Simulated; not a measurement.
# CsIr3: structure types compared

Which of 2 starting structures gives the lowest energy for CsIr3? Each is relaxed alike.

Method: DFT PBE, scalar-relativistic, plane waves, PAW.

1 further run of the same task is left out (it didn't finish).

### 1 The structure to begin with

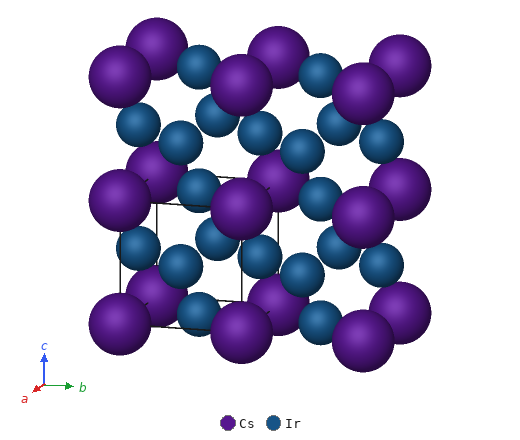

Start, viewed slightly off an axis; caesium purple, iridium blue. 1×2×2 cells are drawn. Atoms on the faces are drawn again on the opposite ones.

As a file:

```cif
data_structure
_symmetry_space_group_name_H-M 'P 1'
_symmetry_Int_Tables_number 1
_cell_length_a 4.3753
_cell_length_b 4.3753
_cell_length_c 4.3753
_cell_angle_alpha 90.000
_cell_angle_beta 90.000
_cell_angle_gamma 90.000
_cell_volume 83.76
loop_
_atom_site_label
_atom_site_type_symbol
_atom_site_fract_x
_atom_site_fract_y
_atom_site_fract_z
_atom_site_occupancy
Cs1 Cs 0.00000 0.00000 0.00000 1
Ir1 Ir 0.00000 0.50000 0.50000 1
Ir2 Ir 0.50000 0.00000 0.50000 1
Ir3 Ir 0.50000 0.50000 0.00000 1
```

This is candidate A: Cu3Au (L1_2) type (Pm-3m, No. 221).

### 2 Probe: one point at the start (candidate A)

The input, input.yaml:

```yaml
crystal:
  lattice:
    - [4.3753356078, 0.0, 0.0]
    - [0.0, 4.3753356078, 0.0]
    - [0.0, 0.0, 4.3753356078]
  atoms:
    - { symbol: Cs, position: [0.0, 0.0, 0.0] }
    - { symbol: Ir, position: [0.0, 0.5, 0.5] }
    - { symbol: Ir, position: [0.5, 0.0, 0.5] }
    - { symbol: Ir, position: [0.5, 0.5, 0.0] }
basis:
  ecutwfc: 420
kpoints:
  mp_grid: { grid: [4, 4, 4] }
hamiltonian:
  xc: pbe
scf:
  occupations: { method: gaussian, width: 0.1 }
  lower_state_search: "off"
output:
  forces: true
  stress: true
  eigenvalues: true
```

The run is started by

```sh
$ dft run input.yaml --threads 1 --pin off --max-ram 2560MiB --backend cpu --events-out ev --progress --plain --runs-dir out
```

What it wrote, shortened:

```text
Warning: RAYON_NUM_THREADS=1 ignored (pool sized by the plan → 1); use --threads N
[...]
Pseudopotentials: kind: paw
Pseudopotential: Cs, paw, valence charge 9, recommended cutoff 420 eV (normal), Cs.paw
Pseudopotential: Ir, paw, valence charge 17, recommended cutoff 420 eV (normal), Ir.paw
Functional definition: PBE
[...]
Crystal: 4 atoms, lattice volume = 83.760 Å³
Basis set: ecut = 420 eV, 1647 PW (Γ), exchange–correlation on 60×60×60 points (8 copies of the dense FFT grid, shifted against one another)
Bands: 36, of which v1, the nominal top of the filled ones, is band 30 counted from 1 (29 counted from 0)
Symmetry: 48 space group operations
Space group: Pm-3m (ITA 221), of the structure as read, at distance tolerance 4.4e-5 Å
[...]
SCF converged after 7 iterations
Free energy (F): -41468.983430 eV
[...]
E sigma→0 (E₀):  -41468.966112 eV
Entropy (-TS):   -0.034637 eV (-8.659 meV/atom)
Fermi energy:    15.503953 eV
[...]
--- Forces (eV/Å), atoms counted from 1 ---
  atom   1  Cs    -0.00000000    -0.00000000     0.00000000
  atom   2  Ir     0.00000000     0.00000000     0.00000000
  atom   3  Ir     0.00000000    -0.00000000    -0.00000000
  atom   4  Ir     0.00000000    -0.00000000     0.00000000
[...]
--- Stress (GPa, compression-positive) ---
      -12.281348      -0.000000       0.000000
        0.000000     -12.281348       0.000000
        0.000000       0.000000     -12.281348
  P = ⅓ Tr σ = -12.2813 GPa (-122.813 kbar)
--- Band table (eV; the first three rows and the last of 10) ---
[...]
```

Wall time 1.7 s (1 thread of Arm Neoverse V2, shared host); peak memory 0.32 GiB.

From the probe: pressure -12.3 GPa, largest force 0.00 eV/Å, gap on this mesh none (metal). With stress or forces this large, a rough relaxation on a coarse mesh goes ahead of the careful one.

### 3 Coarse relaxation (candidate A)

Changes to input.yaml since step 2:

```diff
@@ -23 +23,6 @@
   eigenvalues: true
+relax:
+  adjacent_minimum: "off"
+  f_tol: 0.04
+  max_steps: 70
+  cell: { stress_tol: 0.4 }
```

The run is started by

```sh
$ dft run input.yaml --threads 1 --pin off --max-ram 2560MiB --backend cpu --events-out ev --progress --plain --runs-dir out
```

What it wrote:

```text
Warning: RAYON_NUM_THREADS=1 ignored (pool sized by the plan → 1); use --threads N
Engine: dft, aarch64-unknown-linux-gnu
[... 4 set-up lines as earlier in the session ...]
  parameter kappa = 0.804
  parameter beta = 0.06672455060314922
  exchange = pbe_x(kappa = kappa, mu = beta*pi^2/3)
  correlation = pbe_c(beta = beta)
Crystal: 4 atoms, lattice volume = 83.760 Å³
Basis set: ecut = 420 eV, 1647 PW (Γ), exchange–correlation on 60×60×60 points (8 copies of the dense FFT grid, shifted against one another)
Bands: 36, of which v1, the nominal top of the filled ones, is band 30 counted from 1 (29 counted from 0)
[... 2 set-up lines as earlier in the session ...]
k-points: 10 of 64
Non-local potential: Cs, projectors of the file, l = 0: 3, l = 1: 2, l = 2: 2, l = 3: 2
Non-local potential: Ir, projectors of the file, l = 0: 3, l = 1: 2, l = 2: 2, l = 3: 1
PAW form: soft (Blöchl's): semilocal exchange-correlation on the pseudo side does not see the compensation charge
PAW one-centre angular grid: Cs, 194 points (default); XC on 64 Gauss nodes
PAW one-centre angular grid: Ir, 590 points (default); XC on 64 Gauss nodes
Initial density: superposition of atomic densities (neutral atoms: chi_scale 0, normalization atom), corrected by the library's trained network
Initial wavefunctions: pseudopotential atomic-orbital guess
Functional: x = pbe(κ = 0.804, μ = 0.2195149727645171), c = pbe(β = 0.06672455060314922)
SCF iter   1: F=—  HF=-41468.982062 eV  |F-HF|=—  |Δ(HF+E_count)|=         —  Δρ=9.21e-3  dr2=2.97e-2  ethr=1.77e-3  ⟨swp⟩=6.2  Hψ=1389  notcnv=0
preconditioner: auto → Kerker (q_TF=auto, 2.581 Å⁻¹)  [metal: Δε(μ)=0.022 eV  Ē_g=6.304 eV  σ=0.100 eV  W_gap=0.13  n_scr=26 (ndim 8)  ℏωp=24.3 eV  f_vac=0.000  D(μ)=7.03/eV (n_scr^D=80)]
SCF iter   2: F=—  HF=-41468.982837 eV  |F-HF|=—  |Δ(HF+E_count)|=   7.75e-4  Δρ=4.47e-3  dr2=7.57e-3  ethr=4.96e-5  ⟨swp⟩=1.3  Hψ=443  notcnv=0
SCF iter   3: F=—  HF=-41468.983515 eV  |F-HF|=—  |Δ(HF+E_count)|=   6.78e-4  Δρ=6.70e-4  dr2=3.81e-4  ethr=1.26e-5  ⟨swp⟩=2.4  Hψ=502  notcnv=0
SCF iter   4: F=—  HF=-41468.983501 eV  |F-HF|=—  |Δ(HF+E_count)|=   1.36e-5  Δρ=1.77e-4  dr2=4.66e-5  ethr=6.35e-7  ⟨swp⟩=1.9  Hψ=411  notcnv=0
SCF iter   5: F=—  HF=-41468.983430 eV  |F-HF|=—  |Δ(HF+E_count)|=   7.11e-5  Δρ=5.69e-5  dr2=4.36e-6  ethr=7.76e-8  ⟨swp⟩=2.1  Hψ=451  notcnv=0
SCF iter   6: F=—  HF=-41468.983430 eV  |F-HF|=—  |Δ(HF+E_count)|=   1.51e-7  Δρ=1.44e-5  dr2=1.90e-7  ethr=7.26e-9  ⟨swp⟩=2.2  Hψ=471  notcnv=0
SCF iter   7: F=-41468.983430 eV  HF=-41468.983430 eV  |F-HF|=7.28e-10  |Δ(HF+E_count)|=   4.75e-8  Δρ=2.47e-6  dr2=4.70e-9  ethr=1.67e-10  ⟨swp⟩=6.2  Hψ=1226  notcnv=0
SCF 1 converged in 7 iterations: F = -41468.983430 eV  dr2 = 4.70e-9
relax step   1: F+E_penalty+E_count = -41468.98343019 eV  Δ(F+E_penalty+E_count) = +0.000e0 eV  max|allowed force component| = 2.990e-28 eV/Å  Δτ_max = 0.0000 Å  P = -12.281 GPa  Ω = 83.760 Å³  (7 SCF iters, dr2 threshold 1.00e-7 eV, accepted)
Crystal: 4 atoms, lattice volume = 72.097 Å³
Basis set: ecut = 420 eV, 1365 PW (Γ), exchange–correlation on 60×60×60 points (8 copies of the dense FFT grid, shifted against one another)
Initial density: handed on by an earlier stage of this run
Initial wavefunctions: those handed on with the density
iter 1 solved again at ethr=1.55e-4 eV; its pass at ethr=3.10e-3 eV (dr2=9.32e-2 eV) is discarded
SCF iter   1: F=—  HF=-41469.501925 eV  |F-HF|=—  |Δ(HF+E_count)|=         —  Δρ=1.00e-2  dr2=9.27e-2  ethr=1.55e-4  ⟨swp⟩=1.0  Hψ=1909  notcnv=0
preconditioner: auto → Kerker (q_TF=auto, 2.646 Å⁻¹)  [metal: Δε(μ)=0.075 eV  Ē_g=7.174 eV  σ=0.100 eV  W_gap=0.37  n_scr=26 (ndim 8)  ℏωp=26.2 eV  f_vac=0.000  D(μ)=7.04/eV (n_scr^D=80)]
SCF iter   2: F=—  HF=-41469.482260 eV  |F-HF|=—  |Δ(HF+E_count)|=   1.97e-2  Δρ=6.03e-3  dr2=4.02e-2  ethr=1.54e-4  ⟨swp⟩=1.1  Hψ=362  notcnv=0
SCF iter   3: F=—  HF=-41469.467893 eV  |F-HF|=—  |Δ(HF+E_count)|=   1.44e-2  Δρ=1.02e-3  dr2=1.18e-3  ethr=6.70e-5  ⟨swp⟩=2.1  Hψ=534  notcnv=0
SCF iter   4: F=—  HF=-41469.467587 eV  |F-HF|=—  |Δ(HF+E_count)|=   3.07e-4  Δρ=2.21e-4  dr2=3.64e-5  ethr=1.96e-6  ⟨swp⟩=2.0  Hψ=532  notcnv=0
SCF iter   5: F=—  HF=-41469.467558 eV  |F-HF|=—  |Δ(HF+E_count)|=   2.82e-5  Δρ=5.90e-5  dr2=2.15e-6  ethr=6.07e-8  ⟨swp⟩=2.2  Hψ=551  notcnv=0
SCF iter   6: F=-41469.467558 eV  HF=-41469.467558 eV  |F-HF|=4.63e-8  |Δ(HF+E_count)|=   1.91e-7  Δρ=1.08e-5  dr2=1.03e-7  ethr=6.67e-10  ⟨swp⟩=5.1  Hψ=1406  notcnv=0
SCF 2 converged in 6 iterations: F = -41469.467558 eV  dr2 = 1.03e-7
relax step   2: F+E_penalty+E_count = -41469.46755808 eV  Δ(F+E_penalty+E_count) = -4.841e-1 eV  max|allowed force component| = 1.768e-29 eV/Å  Δτ_max = 0.0000 Å  P = +1.465 GPa  Ω = 72.097 Å³  energy of the carried Pulay correction = +2.494e-3 eV  (6 SCF iters, dr2 threshold 4.00e-7 eV, accepted)
Crystal: 4 atoms, lattice volume = 73.182 Å³
iter 1 solved again at ethr=1.88e-6 eV; its pass at ethr=3.10e-3 eV (dr2=1.13e-3 eV) is discarded
SCF iter   1: F=—  HF=-41469.470733 eV  |F-HF|=—  |Δ(HF+E_count)|=         —  Δρ=1.08e-3  dr2=1.13e-3  ethr=1.88e-6  ⟨swp⟩=2.4  Hψ=1658  notcnv=0
preconditioner: auto → Kerker (q_TF=auto, 2.639 Å⁻¹)  [metal: Δε(μ)=0.019 eV  Ē_g=7.062 eV  σ=0.100 eV  W_gap=0.10  n_scr=26 (ndim 8)  ℏωp=26.0 eV  f_vac=0.000  D(μ)=7.55/eV (n_scr^D=92)]
SCF iter   2: F=—  HF=-41469.470502 eV  |F-HF|=—  |Δ(HF+E_count)|=   2.30e-4  Δρ=6.55e-4  dr2=5.00e-4  ethr=1.88e-6  ⟨swp⟩=1.1  Hψ=362  notcnv=0
SCF iter   3: F=—  HF=-41469.470319 eV  |F-HF|=—  |Δ(HF+E_count)|=   1.84e-4  Δρ=1.04e-4  dr2=1.12e-5  ethr=8.33e-7  ⟨swp⟩=2.4  Hψ=520  notcnv=0
SCF iter   4: F=—  HF=-41469.470303 eV  |F-HF|=—  |Δ(HF+E_count)|=   1.64e-5  Δρ=2.33e-5  dr2=3.40e-7  ethr=1.86e-8  ⟨swp⟩=2.0  Hψ=531  notcnv=0
iter 5 did not close the SCF: its close was put off for the readings that it lacked (scf_convergence_deferred on its scf_iter line)
SCF iter   5: F=-41469.470303 eV  HF=-41469.470303 eV  |F-HF|=3.74e-9  |Δ(HF+E_count)|=   6.22e-9  Δρ=5.93e-6  dr2=2.12e-8  ethr=5.66e-10  ⟨swp⟩=2.6  Hψ=606  notcnv=0
SCF iter   6: F=-41469.470303 eV  HF=-41469.470303 eV  |F-HF|=2.69e-10  |Δ(HF+E_count)|=  2.04e-10  Δρ=1.07e-6  dr2=7.96e-10  ethr=3.53e-11  ⟨swp⟩=2.0  Hψ=964  notcnv=0
SCF 3 converged in 6 iterations: F = -41469.470303 eV  dr2 = 7.96e-10
relax step   3: F+E_penalty+E_count = -41469.47030251 eV  Δ(F+E_penalty+E_count) = -2.744e-3 eV  max|allowed force component| = 2.725e-29 eV/Å  Δτ_max = 0.0000 Å  P = -0.546 GPa  Ω = 73.182 Å³  energy of the carried Pulay correction = +2.247e-3 eV  (6 SCF iters, dr2 threshold 4.00e-7 eV, accepted)
Crystal: 4 atoms, lattice volume = 72.885 Å³
iter 1 solved again at ethr=1.38e-7 eV; its pass at ethr=3.10e-3 eV (dr2=8.30e-5 eV) is discarded
SCF iter   1: F=—  HF=-41469.470949 eV  |F-HF|=—  |Δ(HF+E_count)|=         —  Δρ=2.95e-4  dr2=8.46e-5  ethr=1.38e-7  ⟨swp⟩=2.6  Hψ=1568  notcnv=0
preconditioner: auto → Kerker (q_TF=auto, 2.641 Å⁻¹)  [metal: Δε(μ)=0.027 eV  Ē_g=7.084 eV  σ=0.100 eV  W_gap=0.15  n_scr=26 (ndim 8)  ℏωp=26.1 eV  f_vac=0.000  D(μ)=7.49/eV (n_scr^D=92)]
SCF iter   2: F=—  HF=-41469.470908 eV  |F-HF|=—  |Δ(HF+E_count)|=   4.11e-5  Δρ=1.76e-4  dr2=3.63e-5  ethr=1.38e-7  ⟨swp⟩=1.1  Hψ=361  notcnv=0
SCF iter   3: F=—  HF=-41469.470895 eV  |F-HF|=—  |Δ(HF+E_count)|=   1.31e-5  Δρ=2.87e-5  dr2=1.09e-6  ethr=6.05e-8  ⟨swp⟩=2.3  Hψ=494  notcnv=0
iter 4 did not close the SCF: its close was put off for the readings that it lacked (scf_convergence_deferred on its scf_iter line)
SCF iter   4: F=-41469.470894 eV  HF=-41469.470894 eV  |F-HF|=4.02e-9  |Δ(HF+E_count)|=   3.12e-7  Δρ=7.56e-6  dr2=2.73e-8  ethr=1.82e-9  ⟨swp⟩=2.0  Hψ=519  notcnv=0
iter 5 did not close the SCF: its close was put off for the readings that it lacked (scf_convergence_deferred on its scf_iter line)
SCF iter   5: F=-41469.470894 eV  HF=-41469.470894 eV  |F-HF|=4.80e-10  |Δ(HF+E_count)|=   1.02e-9  Δρ=1.47e-6  dr2=1.70e-9  ethr=4.55e-11  ⟨swp⟩=2.1  Hψ=428  notcnv=0
SCF iter   6: F=-41469.470894 eV  HF=-41469.470894 eV  |F-HF|=0.00e0  |Δ(HF+E_count)|=  2.18e-11  Δρ=2.30e-7  dr2=3.57e-11  ethr=2.84e-12  ⟨swp⟩=1.0  Hψ=897  notcnv=0
SCF 4 converged in 6 iterations: F = -41469.470894 eV  dr2 = 3.57e-11
relax step   4: F+E_penalty+E_count = -41469.47089437 eV  Δ(F+E_penalty+E_count) = -5.919e-4 eV  max|allowed force component| = 9.098e-29 eV/Å  Δτ_max = 0.0000 Å  P = -0.015 GPa  Ω = 72.885 Å³  energy of the carried Pulay correction = +2.314e-3 eV  (6 SCF iters, dr2 threshold 4.00e-7 eV, accepted)
Initial wavefunctions: pseudopotential atomic-orbital guess (no wavefunctions were taken with the density)
iter 1 solved again at ethr=1.44e-7 eV; its pass at ethr=3.10e-3 eV (dr2=8.61e-5 eV) is discarded
SCF iter   1: F=—  HF=-41469.467414 eV  |F-HF|=—  |Δ(HF+E_count)|=         —  Δρ=3.60e-4  dr2=1.42e-5  ethr=1.44e-7  ⟨swp⟩=3.0  Hψ=2251  notcnv=0
preconditioner: auto → Kerker (q_TF=auto, 2.641 Å⁻¹)  [metal: Δε(μ)=0.027 eV  Ē_g=7.085 eV  σ=0.100 eV  W_gap=0.15  n_scr=26 (ndim 8)  ℏωp=26.1 eV  f_vac=0.000  D(μ)=7.49/eV (n_scr^D=92)]
SCF iter   2: F=—  HF=-41469.467391 eV  |F-HF|=—  |Δ(HF+E_count)|=   2.34e-5  Δρ=1.88e-4  dr2=3.64e-6  ethr=2.37e-8  ⟨swp⟩=1.7  Hψ=561  notcnv=0
SCF iter   3: F=—  HF=-41469.467389 eV  |F-HF|=—  |Δ(HF+E_count)|=   1.24e-6  Δρ=7.88e-6  dr2=8.95e-9  ethr=6.07e-9  ⟨swp⟩=3.0  Hψ=650  notcnv=0
iter 4 did not close the SCF: its close was put off for the readings that it lacked (scf_convergence_deferred on its scf_iter line)
SCF iter   4: F=-41469.467389 eV  HF=-41469.467389 eV  |F-HF|=3.20e-10  |Δ(HF+E_count)|=   1.14e-8  Δρ=1.58e-6  dr2=1.23e-9  ethr=1.49e-11  ⟨swp⟩=2.2  Hψ=510  notcnv=0
iter 5 did not close the SCF: its close was put off for the readings that it lacked (scf_convergence_deferred on its scf_iter line)
SCF iter   5: F=-41469.467389 eV  HF=-41469.467389 eV  |F-HF|=5.82e-11  |Δ(HF+E_count)|=  8.73e-11  Δρ=2.30e-7  dr2=4.86e-11  ethr=2.06e-12  ⟨swp⟩=2.5  Hψ=495  notcnv=0
SCF iter   6: F=-41469.467389 eV  HF=-41469.467389 eV  |F-HF|=7.28e-12  |Δ(HF+E_count)|=  1.46e-11  Δρ=5.31e-8  dr2=1.44e-12  ethr=1.00e-12  ⟨swp⟩=2.0  Hψ=870  notcnv=0
SCF 5 converged in 6 iterations: F = -41469.467389 eV  dr2 = 1.44e-12
relax step   5: F+E_penalty+E_count = -41469.46738942 eV  Δ(F+E_penalty+E_count) = +3.505e-3 eV  max|allowed force component| = 3.024e-29 eV/Å  Δτ_max = 0.0000 Å  P = +0.009 GPa  Ω = 72.885 Å³  stress off target by 8.62e-3 GPa  SCF on the basis re-selected at this cell (its energy is not comparable with the rows above)  (6 SCF iters)
basis re-selected at this cell: Δ(F+E_penalty+E_count) = +3.505e-3 eV, ΔP = +0.024 GPa vs the last step (what re-selecting the basis moved, of the pressure what is left beyond the Pulay correction that the steps carried, after the strain that the cell walked since its last selection, with what the two solves' SCF thresholds leave and, on support functions, any second-order correction that the steps lacked; it is no measure of the basis error at this ecutwfc). This SCF's stress stands 8.62e-3 GPa from its target on what of the cell is left free (relax.cell.stress_tol is 4.00e-1 GPa) and its largest allowed force component is 3.02e-29 eV/Å (relax.f_tol is 4.00e-2 eV/Å): within both
SCF converged after 6 iterations
Free energy (F): -41469.467389 eV
Harris-Foulkes:  -41469.467389 eV  (|F-HF|=7.28e-12)
Internal energy: -41469.429924 eV  (E = F + TS)
E sigma→0 (E₀):  -41469.448657 eV
Entropy (-TS):   -0.037466 eV (-9.366 meV/atom)
Fermi energy:    18.702402 eV
--- Per-component energies (eV) ---
  E_band       = -454.545561
  E_kinetic    = 2018.777356
  E_local      = -4472.470544  (includes V_loc(G=0)·N_el)
  E_nonlocal   = 254.810823
  E_hartree    = 1744.481004
  E_xc         = -976.938701
  E_vxc        = -1025.363201  (∫ρ·V_xc dr)
  E_paw        = -32739.209290  (= ΣΔE_a)
  E_vpaw       = -719.262181  (= ΣTr[D̂ρ^β])
  E_aug_tail   = 0.000187  (compensation charges beyond the density's cutoff)
  E_ewald      = -7298.880758
  E_smearing   = -0.037466  (= −TS)
  E_closure    = -0.000000  (closes the sum)
  Σ components = -41469.467389   (vs F -41469.467389, Δ=0.00e0)
--- Forces (eV/Å), atoms counted from 1 ---
  atom   1  Cs     0.00000000     0.00000000     0.00000000
  atom   2  Ir     0.00000000    -0.00000000     0.00000000
  atom   3  Ir    -0.00000000    -0.00000000    -0.00000000
  atom   4  Ir     0.00000000     0.00000000     0.00000000
  max |Σ_I F_I| component: 3.05e-29 eV/Å
--- Stress (GPa, compression-positive) ---
        0.008623      -0.000000      -0.000000
       -0.000000       0.008623       0.000000
       -0.000000       0.000000       0.008623
  P = ⅓ Tr σ = 0.0086 GPa (0.086 kbar)
--- Band table (eV; the first three rows and the last of 10) ---
  k-point 0: bands = ["-72.7528", "-72.7332", "-72.7332", "-29.7774", "-29.7774", "-29.7774", "-29.5942", "-29.5942", "-29.5942", "-29.5486", "-29.5486", "-29.5486", "-2.6487", "10.4818", "10.4818", "10.4818", "12.0378", "13.8980", "13.8980", "14.3816", "14.3816", "14.3816", "15.3016", "17.1992", "17.1992", "17.1992", "18.6907", "18.6907", "19.5886", "20.0495", "20.0495", "20.0495", "23.3269", "23.3269", "23.3269", "24.2880"]
  k-point 1: bands = ["-72.7503", "-72.7357", "-72.7332", "-29.7623", "-29.7623", "-29.7494", "-29.5998", "-29.5998", "-29.5952", "-29.5798", "-29.5583", "-29.5583", "-2.5539", "9.1177", "10.2274", "10.2274", "12.9534", "14.4920", "14.6067", "14.7980", "15.0643", "15.0643", "16.2708", "16.8280", "17.7162", "17.7162", "18.2323", "18.5882", "18.6573", "18.6573", "19.0121", "20.0513", "20.3103", "23.6306", "23.6306", "24.2439"]
  k-point 2: bands = ["-72.7463", "-72.7397", "-72.7332", "-29.7439", "-29.7439", "-29.7025", "-29.6299", "-29.6106", "-29.6106", "-29.5963", "-29.5661", "-29.5661", "-2.4549", "8.2817", "10.0142", "10.0142", "14.0126", "14.9289", "15.4820", "15.9042", "16.0778", "16.3029", "16.3029", "16.3662", "16.9685", "16.9685", "17.4026", "17.5957", "18.4822", "18.4822", "18.8608", "19.6734", "20.0530", "22.7418", "22.7418", "24.2792"]
  k-point 9: bands = ["-72.7397", "-72.7397", "-72.7397", "-29.8820", "-29.7056", "-29.7056", "-29.7056", "-29.6107", "-29.6107", "-29.5185", "-29.5185", "-29.5185", "-2.3767", "9.7362", "9.7362", "9.7362", "13.4275", "13.4275", "13.4275", "16.1495", "16.2183", "16.2183", "16.2183", "17.1244", "17.1244", "17.1244", "17.7549", "17.7549", "18.5802", "19.6430", "19.6430", "19.6430", "22.4492", "22.4492", "22.4492", "24.4905"]
--- Relaxed structure (4 steps of the walk, 4 accepted, 1 SCFs on fresh bases) ---
  F+E_penalty+E_count = -41469.46738942 eV   max|allowed force component| = 3.024e-29 eV/Å   (the final SCF, on the basis selected at the relaxed cell)
  cell:  # Å, volume = 72.8845 Å³
    - [4.17713443854112, 3.530871564709932e-34, 3.2098832406453926e-33]
    - [3.530871564709932e-34, 4.17713443854112, 0.0]
    - [2.8246972517679458e-33, 0.0, 4.17713443854112]
  atoms:
    - { symbol: Cs, position: [-4.255061660311461e-34, 5.869050565946158e-35, 4.401787924459628e-35] }
    - { symbol: Ir, position: [6.3092293583919195e-34, 0.5000000000000001, 0.5000000000000001] }
    - { symbol: Ir, position: [0.5000000000000001, -5.869050565942903e-35, 0.5000000000000001] }
    - { symbol: Ir, position: [0.5000000000000001, 0.5000000000000001, -7.336313207431849e-35] }
```

Wall time 8.1 s (1 thread of Arm Neoverse V2, shared host); peak memory 0.34 GiB.

Step by step:

```csv
step,E - E(step 1) (eV/cell),largest force component (eV/Å),pressure (GPa),volume (Å³)
1,0.0000,0.0000,-12.28,83.76
2,-0.4841,0.0000,1.46,72.10
3,-0.4869,0.0000,-0.55,73.18
4,-0.4875,0.0000,-0.02,72.88
5,-0.4840,0.0000,0.01,72.88
```

Step 1 is the start. Step 5 repeats the geometry before it on a plane-wave basis chosen anew for that cell, so its energy need not be comparable with the rows above.

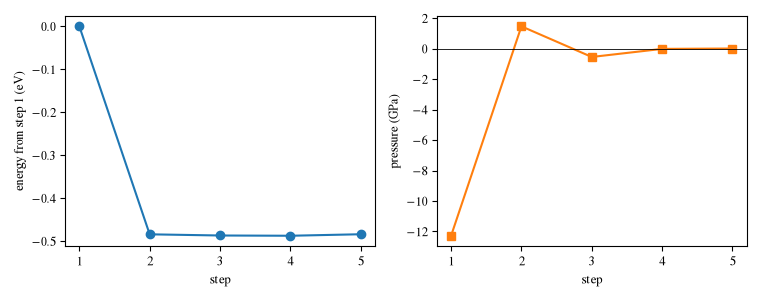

Energy and pressure along the relaxation.

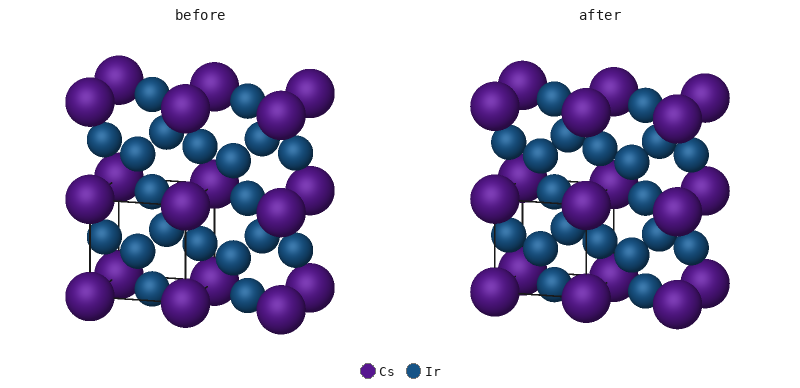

The structure before (left) and after (right) the relaxation, drawn at the same scale.

|  | before | after | change |
| --- | --- | --- | --- |
| a (Å) | 4.375 | 4.177 | -4.5 % |
| b (Å) | 4.375 | 4.177 | -4.5 % |
| c (Å) | 4.375 | 4.177 | -4.5 % |
| volume (Å³/atom) | 20.94 | 18.22 | -13.0 % |
| shortest distance (Å) | 3.094 | 2.954 | -4.5 % |
| space group (0.01 Å) | Pm-3m | Pm-3m | same |

The run keeps the 48 symmetry operations of the start, so it could not have lowered the symmetry.

[end of part 1 of 4]
